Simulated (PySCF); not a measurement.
**SiHF2 (SMILES F[SiH]F) at UCCSD(T)/STO-6G**

Aim: the energy change on altering one bond length of SiHF2 at UCCSD(T)/STO-6G, from 2 runs. The job is set up through a Python script.

Program for the calculation: PySCF 2.14.0.

15 further runs of the same task are left out: 5 that didn't finish, 10 set aside as unsound or not needed.

## 1. The structure to begin with

SiHF2 has 4 atoms, charge 0, and is taken as a doublet. As SMILES, `F[SiH]F`. The coordinates come from a GFN2-xTB relaxation.

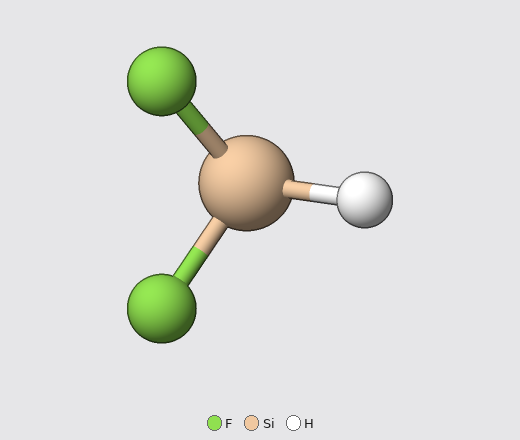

Viewed from a chosen angle; fluorine green, silicon light orange, hydrogen white.

## 2. The energy at UCCSD(T)/STO-6G

The input, start.xyz:

```xyz
4

F      1.226950     0.652980    -0.410280
Si    -0.028060    -0.342890    -0.301090
F     -1.234200     0.716240    -0.252780
H      0.035310    -1.026330     0.964150
```

The input, input.py:

```python
from pyscf import gto, cc

mol = gto.Mole()
mol.atom = 'start.xyz'
mol.charge = 0
mol.spin = 1
mol.verbose = 3
mol.basis = 'sto-6g'
mol.max_memory = 1860
mol.build()

myscf = mol.UHF()
myscf.conv_tol = 1e-10
myscf.kernel()
if not myscf.converged:
    myscf = myscf.newton().run(myscf.mo_coeff, myscf.mo_occ)

mycc = cc.CCSD(myscf, frozen=7)
mycc.kernel()
e_t = mycc.ccsd_t()
e_tot = mycc.e_tot + e_t
print('E = %.10f Eh' % e_tot)
```

Run with:

```console
OMP_NUM_THREADS=1 python input.py
```

Standard output:

```text
converged SCF energy = -486.379486753132  <S^2> = 0.75425402  2S+1 = 2.0042495
E(UCCSD) = -486.4536180766862  E_corr = -0.0741313235542916
UCCSD(T) correction = -0.0044350293110378
E = -486.4580531060 Eh
```

Run time: 0.95 s. Hardware: 1 thread of Arm Neoverse V2, shared host; peak memory 0.12 GiB.

## 3. The distorted shape

The input, run.py:

```python
from pyscf import gto, scf, cc

mol = gto.M(
    atom='''
F      2.674284    -0.617946    -0.468251
Si     1.419274    -1.613816    -0.359061
F     -1.234200     0.716240    -0.252780
H      1.482644    -2.297256     0.906179
''',
    verbose=3,
    charge=0,
    max_memory=1860,
    basis='sto-6g',
    spin=1,
)

calc0 = scf.UHF(mol)
calc0.conv_tol = 1e-10
calc0.kernel()
if not calc0.converged:
    calc0 = calc0.newton().run(calc0.mo_coeff, calc0.mo_occ)

mycc = cc.CCSD(calc0, frozen=7)
mycc.kernel()
e_t = mycc.ccsd_t()
energy = mycc.e_tot + e_t
print('Final energy', energy)
```

Run with:

```console
OMP_NUM_THREADS=1 python run.py
```

Standard output:

```text
WARN: HOMO 0.197486269121787 >= LUMO 0.197556253516028

SCF not converged.
SCF energy = -486.28515289297 after 50 cycles  <S^2> = 0.75004668  2S+1 = 2.0000467
converged SCF energy = -486.285157333545  <S^2> = 0.7500372  2S+1 = 2.0000372
E(UCCSD) = -486.3514358031943  E_corr = -0.06627846964952699
UCCSD(T) correction = -0.00462037539010302
Final energy -486.3560561785844
```

Run time: 1.3 s. Hardware: 1 thread of Arm Neoverse V2, shared host; peak memory 0.12 GiB.

## 4. Outcome

At UCCSD(T)/STO-6G, 7 core orbitals frozen:

| quantity | value |
| --- | --- |
| first shape: total energy | -486.45805 Eh |
| first shape: dipole moment (Hartree–Fock density) | 2.08 D |
| first shape: HOMO energy (Hartree–Fock orbitals) (highest over α and β) | -7.00 eV |
| first shape: LUMO energy (Hartree–Fock orbitals) (lowest over α and β) | 5.27 eV |
| first shape: correlation energy (7 core orbitals frozen) | -78.6 mEh |
| first shape: (T) correction | -4.44 mEh |
| first shape: ⟨S²⟩ of the reference determinant | 0.754 |
| first shape: T1 diagnostic | 0.016 |
| distorted shape: total energy | -486.35606 Eh |
| distorted shape: dipole moment (Hartree–Fock density) | 0.63 D |
| distorted shape: HOMO energy (Hartree–Fock orbitals) (highest over α and β) | -5.83 eV |
| distorted shape: LUMO energy (Hartree–Fock orbitals) (lowest over α and β) | 6.42 eV |
| distorted shape: correlation energy (7 core orbitals frozen) | -70.9 mEh |
| distorted shape: (T) correction | -4.62 mEh |
| distorted shape: ⟨S²⟩ of the reference determinant | 0.750 |
| distorted shape: T1 diagnostic | 0.018 |
| energy change with the Si2–F3 bond stretched from 1.606 to 3.533 Å | 2.775 eV |

With the Si2–F3 bond stretched from 1.606 to 3.533 Å the energy rises by 2.78 eV (64 kcal/mol). The first shape isn't relaxed at this level, so the change isn't measured from a minimum. The minimal basis adds a large error of its own. The triples (first shape) make up 5.6 % of the correlation energy. Mulliken charges (distorted shape) of the mean-field density run from -0.35 on F1 to +0.60 on Si2. The triples (distorted shape) make up 6.5 % of the correlation energy.
